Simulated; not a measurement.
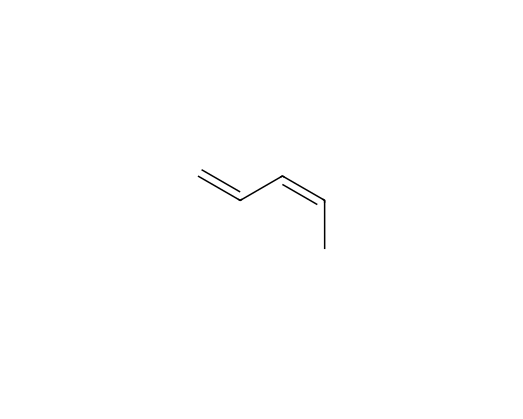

(Drawn from a calculation with the program.)

2D structure.

**Transcribe the drawing into SMILES.**

C=C/C=C\C

**Give the formula, hydrogens included.**

C5H8.

**An optimisation with PBE0-D4/def2-TZVP gave a structure of which point group?**

Cs. Other conformers may differ.

Cost: the PBE0-D4/def2-TZVP relaxation behind this (13 atoms in its input) needed 19 s of wall time on 4 threads of Arm Neoverse V2. The host was shared with other jobs. The program was a development build.
